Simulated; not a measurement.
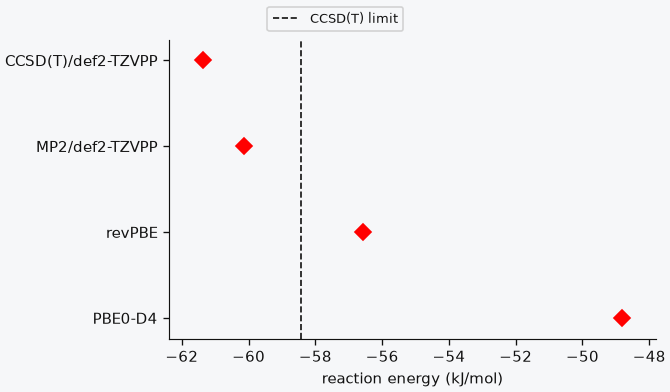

Electronic reaction energy of CH₆AlBO₂Si ([OH][Al]([OH])[CH]1B[SiH2]1) + CH₄O (CO) → CH₅AlO₃ (C[O][Al]([OH])[OH]) + CH₅BSi (B1C[SiH2]1) (SMILES in brackets) at several levels (functionals in def2-TZVPP unless a basis is named), isolated molecules at PBE0-D4 triple-zeta geometries, minima by their frequencies, no zero-point or thermal terms. The line is frozen-core CCSD(T) at the basis limit (MP2 extrapolated from triple and quadruple zeta, plus CCSD(T) less MP2 in a smaller set). No dispersion term is added to revPBE. The distance of CCSD(T)/def2-TZVPP and MP2/def2-TZVPP to the limit includes basis error.

### What do zero-point energy and temperature add?

Zero-point change 0.1 kJ/mol; at 298.15 K and 1 bar the CCSD(T) limit plus thermal terms gives an enthalpy of reaction of −59.1 and a free energy of −62.8 kJ/mol (harmonic PBE0-D4 modes, ideal gas).

### What range do the values span, the line included?

From −61.4 kJ/mol (CCSD(T)/def2-TZVPP) to −48.8 kJ/mol (PBE0-D4).

Known limits of this run: one conformer of each flexible molecule.
